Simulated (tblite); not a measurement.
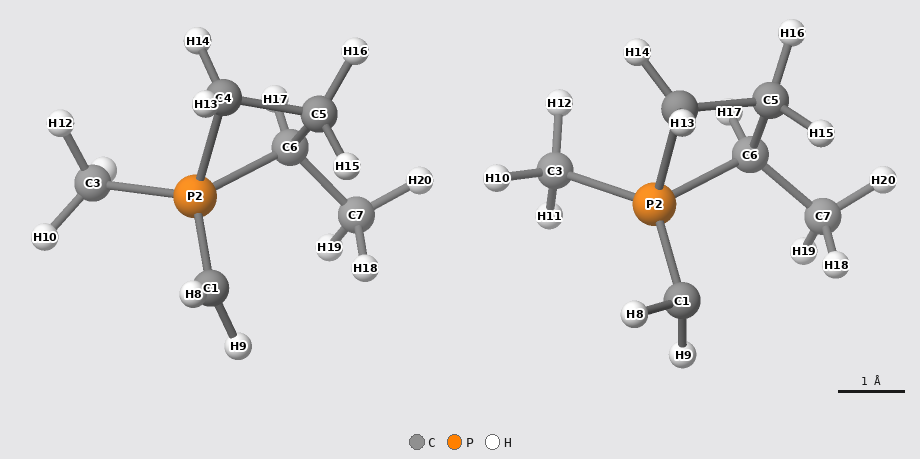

Two geometries of C6H13P, drawn at one scale. One is the start of a relaxation, the other its converged end. Style: ball-and-stick. Shown at a tilt.

Level of theory: GFN2-xTB geometry optimisation, gas phase (tblite 0.8.0). 

Question: Which of the two is the end point?

Answer: The right one is the relaxed one. The atom that moves furthest after the best rigid fit is H12 (1.08 Å). Largest moves by element: H 1.08 Å, C 0.29 Å, P 0.15 Å. Among the contacts that change: P2–C3 1.788 → 1.886 Å, C1–P2 1.610 → 1.706 Å, P2–C6 1.798 → 1.861 Å, C3–H12 1.121 → 1.087 Å. Among the angles between lasting bonds that change: C1–P2–C3 117.3° → 132.2°, P2–C1–H9 121.8° → 110.1°, C3–P2–C6 116.1° → 105.1°. Among other motions, torsion angles change about P2–C3 by about 55°. Over 144 geometry steps the energy falls by 31.7 kcal/mol. The run took 1.6 s on 1 thread of Arm Neoverse N1 (shared host).
